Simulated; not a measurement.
## Correcting a cheap level on molecular compounds of O

The atomisation energy (no zero-point term) in kJ/mol of 6 molecular compounds of O: x at BHLYP-D4/def2-TZVPP, y at CCSD(T)/CBS estimate. Shapes, held fixed at every level: PBE0-D4/def2-TZVP. Flexible molecules stand in one conformer, not always the lowest. Programs: an electronic-structure code.

```
                                     molecule  x (kJ/mol)  y (kJ/mol)
Si2Cl3OF3 (SMILES F[Si](F)(F)O[Si](Cl)(Cl)Cl)        3733        3952
                   C2H5BO3 (SMILES C=COB(O)O)        4696        4883
                    C4H8O (ethyl vinyl ether)        5086        5229
                       C2H7BO3 (monoethyl borate)        5288        5475
                    C5H8O (allyl vinyl ether)        5667           ?
             C5H12O (tert-butyl methyl ether)        6898        7068
```

Problem. Fit y = c + s·x to the known rows and predict y for C5H8O.

Solution. 
1. Means of the 5 rows: x = 5140.20, y = 5321.4.
2. Σ(Δx)² = 5292169, Σ(Δx·Δy) = 5219641, so the slope is 5219641/5292169 = 0.9863.
3. Intercept: 5321.4 − (0.9863) × 5140.20 = 251.6. The largest residual of the fit is 39.
4. C5H8O: 251.6 + 0.9863 × 5667 = 5841 kJ/mol.

CCSD(T)/CBS estimate gives 5836 kJ/mol, so the prediction is off by +5 kJ/mol, within the largest residual. Uncorrected, BHLYP-D4/def2-TZVPP misses C5H8O by -169 kJ/mol, and the other rows by 181 on average. The line removes about 95 % of this miss, partly by chance. Left out in turn, the other rows are missed by 32 kJ/mol on average, so much of the error is systematic among these molecules. The CBS estimate extrapolates MP2 from def2-TZVPP and def2-QZVPP and adds CCSD(T) − MP2 in the triple-zeta set, cores frozen.

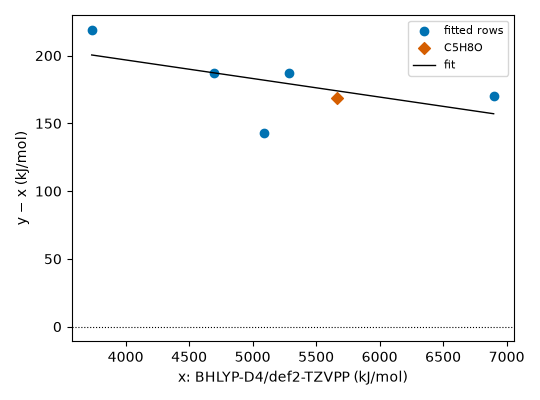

The correction y − x against x, with the fitted line and the withheld molecule.

Cost: 18 timed runs behind this (inputs of 9 to 18 atoms) took 2.3 s to 6.7 min of wall time each (median 12 s), on 2 to 4 threads of various AMD EPYC, Arm Neoverse and Intel Xeon processors (where recorded), plus one NVIDIA H100 GPU for 6 of the runs. Some hosts and some GPUs were shared, so the times are rough. The program was a development build.
